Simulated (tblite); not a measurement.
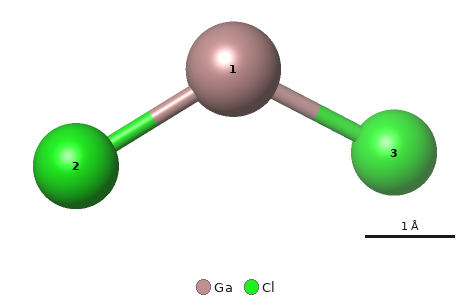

Figure 1. The starting structure (ball-and-stick view, seen at an oblique angle; atoms are numbered from 1 in the order of the input). Sticks mark near contacts.

GaCl$_{2}$: geometry relaxation

GaCl$_{2}$, multiplicity 2, computed with GFN2-xTB geometry optimisation, gas phase (tblite 0.8.0).

**Input**
```
{"job": {"kind": "relax", "xc": "GFN2-xTB", "basis": "xTB"}, "charge": 0, "multiplicity": 2}
Ga     0.025200    -0.009700    -0.018600
Cl     2.091200    -0.333300     0.008200
Cl    -1.338500    -1.632600    -0.049300
```

The first line tells a small driver script what to run in tblite; the rest is the geometry in Å.

Run as:
```bash
OMP_NUM_THREADS=1 python <driver script> task.json out
```

**What the program printed**
```
step      E/eV     max force
  0    -283.00425    0.801
  1    -283.02213    0.577
  2    -283.04588    0.099
  3    -283.04649    0.042
  4    -283.04654    0.030
  5    -283.04658    0.019
  6    -283.04660    0.013
  7    -283.04661    0.013
  8    -283.04662    0.016
  9    -283.04664    0.021
 10    -283.04668    0.022
 11    -283.04671    0.013
 12    -283.04672    0.004
```

**Trajectory as extended XYZ (Å, eV, eV/Å), 13 frames, from step=0 to step=12**
```
3
Properties=species:S:1:pos:R:3:forces:R:3 step=0 energy=-283.00425
Ga    0.0252   -0.0097   -0.0186   -0.4740   0.5590  -0.0030
Cl    2.0912   -0.3333    0.0082    0.7870  -0.1490   0.0100
Cl   -1.3385   -1.6326   -0.0493   -0.3130  -0.4100  -0.0070
3
Properties=species:S:1:pos:R:3:forces:R:3 step=1 energy=-283.02213
Ga    0.0184   -0.0017   -0.0186   -0.3190   0.4300  -0.0010
Cl    2.1024   -0.3354    0.0083    0.5670  -0.1070   0.0070
Cl   -1.3429   -1.6385   -0.0494   -0.2470  -0.3230  -0.0060
3
Properties=species:S:1:pos:R:3:forces:R:3 step=2 energy=-283.04588
Ga    0.0009    0.0218   -0.0187    0.0040   0.0790   0.0010
Cl    2.1334   -0.3413    0.0087    0.0620  -0.0050   0.0010
Cl   -1.3564   -1.6561   -0.0498   -0.0660  -0.0740  -0.0010
3
Properties=species:S:1:pos:R:3:forces:R:3 step=3 energy=-283.04649
Ga   -0.0011    0.0259   -0.0187    0.0350   0.0190   0.0010
Cl    2.1381   -0.3421    0.0088   -0.0020   0.0090   0.0000
Cl   -1.3591   -1.6594   -0.0498   -0.0320  -0.0270  -0.0010
3
Properties=species:S:1:pos:R:3:forces:R:3 step=4 energy=-283.04654
Ga   -0.0009    0.0268   -0.0187    0.0300   0.0030   0.0000
Cl    2.1388   -0.3421    0.0088   -0.0090   0.0100   0.0000
Cl   -1.3601   -1.6604   -0.0498   -0.0220  -0.0130   0.0000
3
Properties=species:S:1:pos:R:3:forces:R:3 step=5 energy=-283.04658
Ga    0.0000    0.0273   -0.0187    0.0160  -0.0100   0.0000
Cl    2.1389   -0.3418    0.0088   -0.0050   0.0100   0.0000
Cl   -1.3611   -1.6612   -0.0499   -0.0110   0.0000   0.0000
3
Properties=species:S:1:pos:R:3:forces:R:3 step=6 energy=-283.04660
Ga    0.0008    0.0272   -0.0186    0.0030  -0.0130   0.0000
Cl    2.1387   -0.3415    0.0088    0.0040   0.0080   0.0000
Cl   -1.3616   -1.6614   -0.0499   -0.0060   0.0050   0.0000
3
Properties=species:S:1:pos:R:3:forces:R:3 step=7 energy=-283.04661
Ga    0.0013    0.0268   -0.0186   -0.0040  -0.0120   0.0000
Cl    2.1385   -0.3412    0.0088    0.0090   0.0060   0.0000
Cl   -1.3620   -1.6613   -0.0499   -0.0060   0.0060   0.0000
3
Properties=species:S:1:pos:R:3:forces:R:3 step=8 energy=-283.04662
Ga    0.0018    0.0261   -0.0186   -0.0100  -0.0090   0.0000
Cl    2.1386   -0.3406    0.0088    0.0150   0.0050   0.0000
Cl   -1.3625   -1.6612   -0.0499   -0.0050   0.0050   0.0000
3
Properties=species:S:1:pos:R:3:forces:R:3 step=9 energy=-283.04664
Ga    0.0027    0.0245   -0.0186   -0.0160  -0.0040   0.0000
Cl    2.1392   -0.3393    0.0088    0.0210   0.0020   0.0000
Cl   -1.3640   -1.6608   -0.0499   -0.0050   0.0030   0.0000
3
Properties=species:S:1:pos:R:3:forces:R:3 step=10 energy=-283.04668
Ga    0.0037    0.0218   -0.0186   -0.0180   0.0010   0.0000
Cl    2.1410   -0.3371    0.0089    0.0220  -0.0010   0.0000
Cl   -1.3668   -1.6604   -0.0499   -0.0030   0.0000   0.0000
3
Properties=species:S:1:pos:R:3:forces:R:3 step=11 energy=-283.04671
Ga    0.0042    0.0194   -0.0186   -0.0120   0.0040   0.0000
Cl    2.1433   -0.3350    0.0089    0.0130  -0.0020   0.0000
Cl   -1.3697   -1.6600   -0.0500   -0.0010  -0.0020   0.0000
3
Properties=species:S:1:pos:R:3:forces:R:3 step=12 energy=-283.04672
Ga    0.0040    0.0187   -0.0187   -0.0040   0.0020   0.0000
Cl    2.1446   -0.3344    0.0089    0.0040  -0.0010   0.0000
Cl   -1.3708   -1.6600   -0.0500    0.0000  -0.0010   0.0000
```

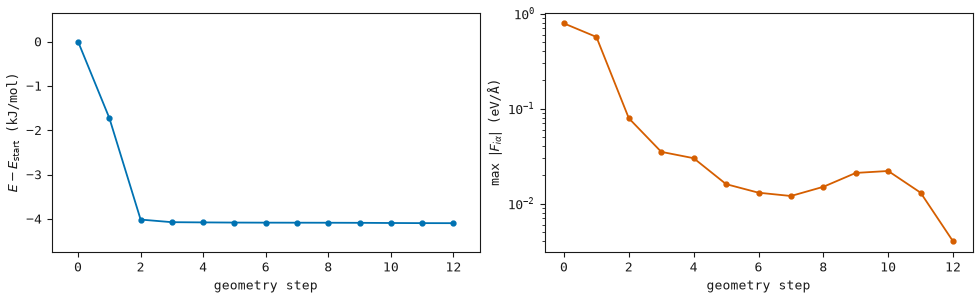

Figure 2. Progress of the relaxation, step by step (steps are counted from 0).

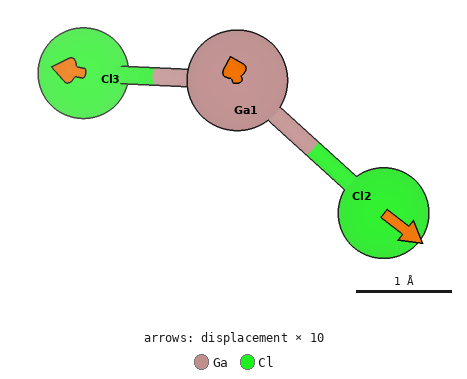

Figure 3. The starting structure with the displacements as orange arrows, magnified 10 times (ball-and-stick view, seen at a tilt). The two geometries are laid on each other by the best rigid fit. Cl2 moves most after the best rigid fit: 0.053 Å. By element the largest moves are Cl 0.053 Å, Ga 0.035 Å. Among the contacts that change: Ga1–Cl2 2.091 → 2.170 Å, Ga1–Cl3 2.120 → 2.170 Å. Over 12 geometry steps the energy falls by 4.10 kJ/mol. Largest force component: 0.79 eV/Å at the start, 0.004 eV/Å at the end. (Atoms are counted from 1 in the order of the input.)

**Summary**

- outcome: converged
- total energy: −283.0467 eV
- hardware: 1 CPU thread, shared host
- peak memory: 0.61 GiB

Timing: the GFN2-xTB geometry optimisation behind this (3 atoms in its input) took 0.05 s of wall time on one thread of AMD EPYC 7B13. The machine was shared with other jobs.
